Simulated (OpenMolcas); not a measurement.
# Single-point calculation of AlH$_{2}$S (part 1 of 2)

- system: AlH$_{2}$S, multiplicity 2
- method: ROMP2/STO-3G, ROHF (OpenMolcas 26.06)

A bond length was changed on purpose from its optimised value.

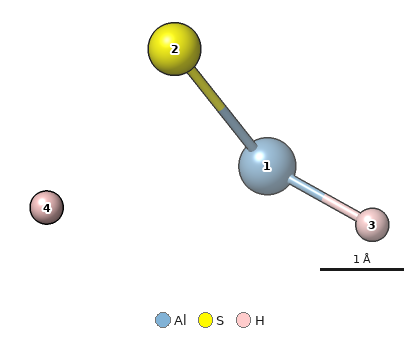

**Figure 1.** The input geometry (ball-and-stick view, seen at a tilt; atoms are numbered from 1 in the order of the input). Sticks mark near contacts.

## Results in brief

```json
{"quantity": "outcome", "value": "converged"}
{"quantity": "total energy", "value": "−633.143707 hartree"}
{"quantity": "SCF energy", "value": "−633.024334 hartree"}
{"quantity": "correlation energy", "value": "−0.119374 hartree"}
{"quantity": "basis functions", "value": "20"}
{"quantity": "hardware", "value": "1 thread of Intel Xeon (Granite Rapids), 192 GiB of memory available, shared host"}
{"quantity": "wall time", "value": "2.2 s"}
{"quantity": "peak memory", "value": "0.37 GiB"}
```

The record of the run, not the program, notes: the Hartree-Fock reference is not the lowest state of its kind.

## The input
```
&GATEWAY
 BasLib=$CurrDir
 Coord
 4
 angstrom
 Al       1.118308      -1.626991       0.148375
 S        2.026948       0.388599       0.326405
 H        0.317048      -2.196691       1.376115
 H       -0.168730       1.607180      -0.544510
 Basis=STO-3G
 Group=NoSym

&SEWARD

&SCF
 UHF
 Spin=2
 Thresholds=1e-10 1e-07 1e-07 1e-05
 PrOrbitals=1 1

&RASSCF
 FileOrb=$Project.UnaOrb
 Spin=2
 Nactel=1 0 0
 Inactive=15
 Ras2=1
 OutOrbitals=Canonical
 OrbListing=Nothing

&CASPT2
 IPEA=0.0
 Frozen=10
```

Run as:
```bash
export MOLCAS_MEM=1860
pymolcas test.inp > test.log
```

## Log
```
--- Start Module: gateway ---

                                              &GATEWAY

                       available to each process: 1.9 GB of memory, 1 thread

 Basis Set     1 Label: AL.STO-3G
 Basis set is read from library:.
 basistype.tbl is not found

 Basis Set     2 Label: S.STO-3G
 Basis set is read from library:.
 basistype.tbl is not found

 Basis Set     3 Label: H.STO-3G
 Basis set is read from library:.
 basistype.tbl is not found

++    Symmetry information:
      ---------------------

                    Character Table for C1

                             E
                    a        1  x, y, xy, Rz, z, xz, Ry, yz, Rx, I
--

++    Basis set information:
      ----------------------

      Basis set label: AL.STO-3G.........

      Electronic valence basis set:
      ------------------
      Associated Effective Charge  13.000000 au
      Associated Actual Charge     13.000000 au
      Nuclear Model: Point charge

      Shell  nPrim  nBasis  Cartesian Spherical Contaminant
         s       9       3        X
         p       6       2        X

      Basis set label: S.STO-3G.........

      Electronic valence basis set:
      ------------------
      Associated Effective Charge  16.000000 au
      Associated Actual Charge     16.000000 au
      Nuclear Model: Point charge

      Shell  nPrim  nBasis  Cartesian Spherical Contaminant
         s       9       3        X
         p       6       2        X

      Basis set label: H.STO-3G.........

      Electronic valence basis set:
      ------------------
      Associated Effective Charge   1.000000 au
      Associated Actual Charge      1.000000 au
      Nuclear Model: Point charge

      Shell  nPrim  nBasis  Cartesian Spherical Contaminant
         s       3       1        X
--

++    Molecular structure info:
      -------------------------

                    ************************************************
                    **** Cartesian Coordinates / bohr, angstrom ****
                    ************************************************

     Center  Label                x              y              z                     x              y              z
        1      AL1              2.113296      -3.074567       0.280388              1.118308      -1.626991       0.148375
        2      S2               3.830377       0.734346       0.616816              2.026948       0.388599       0.326405
        3      H3               0.599134      -4.151144       2.600480              0.317048      -2.196691       1.376115
        4      H4              -0.318853       3.037130      -1.028975             -0.168730       1.607180      -0.544510

                    ***************************************
                    *    InterNuclear Distances / bohr    *
                    ***************************************

               1 AL1           2 S2            3 H3            4 H4
    1 AL1      0.000000
    2 S2       4.191583        0.000000
    3 H3       2.972294        6.184163        0.000000
    4 H4       6.706909        5.022704        8.104748        0.000000

                    *******************************************
                    *    InterNuclear Distances / angstrom    *
                    *******************************************

               1 AL1           2 S2            3 H3            4 H4
    1 AL1      0.000000
    2 S2       2.218090        0.000000
    3 H3       1.572870        3.272518        0.000000
    4 H4       3.549143        2.657900        4.288848        0.000000
--

            Nuclear Potential Energy             61.83145507 au

--- Stop Module: gateway /rc=_RC_ALL_IS_WELL_ ---

--- Start Module: seward ---

                                              &SEWARD

                       available to each process: 1.9 GB of memory, 1 thread

               SEWARD will generate:
                  Multipole Moment integrals up to order  2
                  Kinetic Energy integrals
                  Nuclear Attraction integrals (point charge)
                  One-Electron Hamiltonian integrals
                  Velocity integrals
                  Orbital angular momentum around (  2.9485  -0.9940   0.4735 )
                  Velocity quadrupole around (  2.9485  -0.9940   0.4735 )
                  Two-Electron Repulsion integrals

                   Integrals are discarded if absolute value <: 1.00E-14
                   Integral cutoff threshold is set to       <: 1.00E-16

            Nuclear Potential Energy             61.83145507 au

      Basis set specifications :
      Symmetry species         a
      Basis functions           20

--- Stop Module: seward /rc=_RC_ALL_IS_WELL_ ---

--- Start Module: scf ---

                                                &SCF

                       available to each process: 1.9 GB of memory, 1 thread

++    Input section:
      --------------

      Header of the integral files:

      Cartesian coordinates in angstrom:
      -----------------------------------------------------
      No.  Label        X            Y            Z
      -----------------------------------------------------
       1   AL1        1.11830800  -1.62699100   0.14837500
       2   S2         2.02694800   0.38859900   0.32640500
       3   H3         0.31704800  -2.19669100   1.37611500
       4   H4        -0.16873000   1.60718000  -0.54451000
      -----------------------------------------------------
      Nuclear repulsion energy =   61.83145507
--

++    Orbital specifications:
      -----------------------

      Symmetry species               1
                                     a
      Frozen orbitals                0
      Occupied orbitals alpha       16
      Occupied orbitals beta        15
      Secondary orbitals alpha       4
      Secondary orbitals beta        5
      Deleted orbitals               0
      Total number of orbitals      20
      Number of basis functions     20
--

      Molecular charge                           0.000

++    Optimization specifications:
      ----------------------------

      SCF Algorithm: Conventional USCF
      D(i)-D(i-1) density differences are used
      Number of density matrices in core                 5
      Maximum number of NDDO SCF iterations            400
      Maximum number of HF SCF iterations              400
      Threshold for SCF energy change             1.00E-10
      Threshold for density matrix                1.00E-07
      Threshold for Fock matrix                   1.00E-07
      Threshold for linear dependence             1.00E-09
      Threshold at which DIIS is turned on        1.50E-01
      Maximum depth in the DIIS procedure                5
      Maximum depth in the BFGS Hessian update          30
      Threshold at which QNR/C2DIIS is turned on  7.50E-02
      Threshold for Norm(delta) (QNR/C2DIIS)      1.00E-05
      All orbitals punched on: UHFORB
--

      Input vectors read from INPORB
      Orbital file label: *Guess orbitals

++ Convergence information
                               UHF SCF        iterations: Energy and convergence statistics

Iter     Tot. SCF        One-elec.       Two-elec.     Energy      Max Dij or  Max Fij      DNorm      TNorm      AccCon     Time
         Energy          Energy          Energy        Change      Delta Norm                                                in Sec.
   1  -632.680730283 -1005.475697461   310.963512106   0.00E+00    4.07E-01*   1.37E-01*    8.81E+00   9.21E+01   None         0.
   2  -632.445446396 -1012.912877908   318.635976441   2.35E-01*   1.87E-01*   5.86E-02*    4.50E+00   9.31E+01   EDIIS        0.
   3  -632.908815196 -1004.474728367   309.734458099  -4.63E-01*   7.56E-01*   5.67E-02*    1.86E+00   9.18E+01   EDIIS        0.
   4  -632.986093856 -1009.510412047   314.692863120  -7.73E-02*   5.85E-01*   1.15E-01*    2.43E+00   9.26E+01   EDIIS        0.
   5  -633.034150891 -1006.883178382   312.017572420  -4.81E-02*   7.10E-01*   9.06E-02*    9.89E-01   9.22E+01   EDIIS        0.
   6  -633.112002335 -1008.458476502   313.515019095  -7.79E-02*   3.63E-01*   8.32E-02*    1.23E+00   9.24E+01   EDIIS        0.
   7  -633.157782893 -1008.496738882   313.507500919  -4.58E-02*   1.71E-01*   4.07E-02*    7.83E-01   9.25E+01   EDIIS        0.
   8  -633.167657586 -1008.576018944   313.576906287  -9.87E-03*   6.33E-02*   1.53E-02*    3.69E-01   9.25E+01   EDIIS        0.
   9  -633.169166744 -1008.602732937   313.602111121  -1.51E-03*   7.59E-03*   8.58E-03*    1.45E-01   9.25E+01   c2DIIS       0.
  10  -633.169485974 -1008.618885368   313.617944323  -3.19E-04*   9.20E-03*   1.20E-03*    2.85E-02   9.25E+01   QNRc2DIIS    0.
  11  -633.169505531 -1008.621161358   313.620200756  -1.96E-05*   1.93E-02*   7.92E-04*    1.68E-02   9.25E+01   QNRc2DIIS    0.
  12  -633.169522603 -1008.626110899   313.625133224  -1.71E-05*   1.92E-03*   2.41E-04*    3.47E-02   9.25E+01   QNRc2DIIS    0.
  13  -633.169523210 -1008.626437459   313.625459178  -6.07E-07*   4.36E-03*   1.63E-04*    3.03E-03   9.25E+01   QNRc2DIIS    0.
  14  -633.169523889 -1008.626613262   313.625634302  -6.79E-07*   8.97E-04*   6.88E-05*    6.98E-03   9.25E+01   QNRc2DIIS    0.
  15  -633.169523946 -1008.626538022   313.625559005  -5.65E-08*   1.67E-03*   7.17E-05*    1.45E-03   9.25E+01   QNRc2DIIS    0.
  16  -633.169523996 -1008.626370117   313.625391050  -4.97E-08*   7.05E-04*   7.73E-05*    2.67E-03   9.25E+01   QNRc2DIIS    0.
  17  -633.169524043 -1008.626311352   313.625332238  -4.79E-08*   7.13E-03*   7.84E-05*    1.06E-03   9.25E+01   QNRc2DIIS    0.
  18  -633.169524416 -1008.625848457   313.624868969  -3.73E-07*   1.02E-02*   1.09E-04*    1.06E-02   9.25E+01   QNRc2DIIS    0.
  19  -633.169524899 -1008.625426047   313.624446077  -4.82E-07*   2.92E-02*   2.23E-04*    1.52E-02   9.25E+01   QNRc2DIIS    0.
  20  -633.169525656 -1008.624284045   313.623303317  -7.58E-07*   2.06E-02*   5.19E-04*    4.38E-02   9.25E+01   QNRc2DIIS    0.
  21  -633.169526736 -1008.623740323   313.622758516  -1.08E-06*   1.74E-01*   6.30E-04*    3.11E-02   9.25E+01   QNRc2DIIS    0.
  22  -633.169520680 -1008.626946358   313.625970607   6.06E-06*   1.78E-02*   1.19E-04*    2.58E-01   9.25E+01   QNRc2DIIS    0.
  23  -633.169520684 -1008.626525398   313.625549643  -3.85E-09*   5.21E-03*   6.62E-05*    2.60E-02   9.25E+01   QNRc2DIIS    0.
  24  -633.169520713 -1008.626410933   313.625435149  -2.94E-08*   4.57E-04*   2.35E-05*    7.65E-03   9.25E+01   QNRc2DIIS    0.
  25  -633.169520718 -1008.626367842   313.625392053  -5.11E-09*   1.48E-04*   5.96E-06*    7.19E-04   9.25E+01   QNRc2DIIS    0.
  26  -633.169520718 -1008.626358528   313.625382739  -4.07E-10*   3.12E-05*   3.33E-06*    2.20E-04   9.25E+01   QNRc2DIIS    0.
  27  -633.169520719 -1008.626357699   313.625381909  -9.39E-11    1.63E-04*   2.26E-06*    4.71E-05   9.25E+01   QNRc2DIIS    0.
  28  -633.169520719 -1008.626358900   313.625383111  -8.29E-11    3.02E-05*   6.26E-07*    2.39E-04   9.25E+01   QNRc2DIIS    0.
  29  -633.169520719 -1008.626358167   313.625382377  -3.07E-12    3.88E-06    4.77E-07*    4.46E-05   9.25E+01   QNRc2DIIS    0.
  30  -633.169520719 -1008.626358080   313.625382290  -3.30E-12    8.02E-06    2.94E-07*    6.29E-06   9.25E+01   QNRc2DIIS    0.
  31  -633.169520719 -1008.626357477   313.625381687  -1.82E-12    1.05E-06    9.28E-09     1.27E-05   9.25E+01   QNRc2DIIS    0.

       Convergence after  31 Iterations
--

 *****************************************************************************************************************************
 *                                             SCF/KS-DFT Program, Final results                                             *
 *                                                       Final Results                                                       *
 *****************************************************************************************************************************

::    Total SCF energy                               -633.1695207187
      One-electron energy                           -1008.6263574771
      Two-electron energy                             313.6253816872
      Nuclear repulsion energy                         61.8314550712
      Kinetic energy (interpolated)                   626.5230472128
      Virial theorem                                    1.0106085060
      Total spin, S(S+1)                                1.7243227297
      Total spin, S                                     0.9051059496
      Max non-diagonal density matrix element           0.0000009717
      Max non-diagonal Fock matrix element              0.0000002089

      All orbitals with orbital energies smaller than  E(LUMO)+0.5 are printed

++    Molecular orbitals:
      -------------------

      Title: UHF orbitals (alpha)

      Molecular orbitals for symmetry species 1: a

          Orbital            1         2         3         4         5         6         7         8         9        10
          Energy          -90.5731  -57.7433   -8.5063   -6.1551   -6.1367   -6.1285   -4.6919   -2.9224   -2.9093   -2.9073
          Occ. No.          1.0000    1.0000    1.0000    1.0000    1.0000    1.0000    1.0000    1.0000    1.0000    1.0000

          Orbital           11        12        13        14        15        16        17        18        19        20
          Energy           -0.8062   -0.4588   -0.3072   -0.2901   -0.2320   -0.1548    0.3097    0.3150    0.4979    0.6305
          Occ. No.          1.0000    1.0000    1.0000    1.0000    1.0000    1.0000    0.0000    0.0000    0.0000    0.0000

--

      All orbitals with orbital energies smaller than  E(LUMO)+0.5 are printed

++    Molecular orbitals:
      -------------------

      Title: UHF orbitals (beta)

      Molecular orbitals for symmetry species 1: a

          Orbital            1         2         3         4         5         6         7         8         9        10
          Energy          -90.5620  -57.7344   -8.4905   -6.1227   -6.1191   -6.1033   -4.6746   -2.9046   -2.9016   -2.8898
          Occ. No.          1.0000    1.0000    1.0000    1.0000    1.0000    1.0000    1.0000    1.0000    1.0000    1.0000

          Orbital           11        12        13        14        15        16        17        18        19        20
          Energy           -0.6790   -0.4634   -0.3958   -0.2279   -0.1840    0.2447    0.2673    0.3897    0.5440    0.6937
          Occ. No.          1.0000    1.0000    1.0000    1.0000    1.0000    0.0000    0.0000    0.0000    0.0000    0.0000

--

++    Molecular charges:
      ------------------

      Mulliken charges per centre and basis function type
      ---------------------------------------------------

                            AL1                     S2                      H3                      H4
                     alpha        beta       alpha        beta       alpha        beta       alpha        beta
      1s           2.8096      2.5115      2.9854      2.9749      0.7164      0.5835      0.0142      0.9952
      2px          1.0944      1.0883      1.9299      1.2575      0.0000      0.0000      0.0000      0.0000
      2pz          1.4107      1.1078      1.9881      1.8206      0.0000      0.0000      0.0000      0.0000
      2py          1.2375      1.1686      1.8137      1.4921      0.0000      0.0000      0.0000      0.0000
      Total        6.5522      5.8762      8.7172      7.5451      0.7164      0.5835      0.0142      0.9952
      Total             12.4284                 16.2623                  1.2999                  1.0094

      Charge            0.5716                 -0.2623                 -0.2999                 -0.0094

      Total electronic charge=   31.000000

      Total            charge=   -0.000000
--

++    Molecular orbitals:
      -------------------

      Title: Natural orbitals

      Molecular orbitals for symmetry species 1: a

          Orbital            1         2         3         4         5         6         7         8         9        10
          Energy          -90.5676  -57.7388   -8.4984   -6.0210   -6.1282   -6.1253   -4.6827   -2.9062   -2.9016   -0.6939
          Occ. No.          2.0000    2.0000    2.0000    2.0000    2.0000    2.0000    2.0000    2.0000    2.0000    2.0000

          Orbital           11        12        13        14        15        16        17        18        19        20
          Energy           -0.2193   -2.9727   -0.3773   -0.3905   -0.1095    0.0506    0.0194    0.5183    0.6600    0.3429
          Occ. No.          2.0000    2.0000    1.9988    1.9952    1.1942    1.0000    0.8058    0.0048    0.0012    0.0000

--

++    Molecular properties:
      ---------------------
```
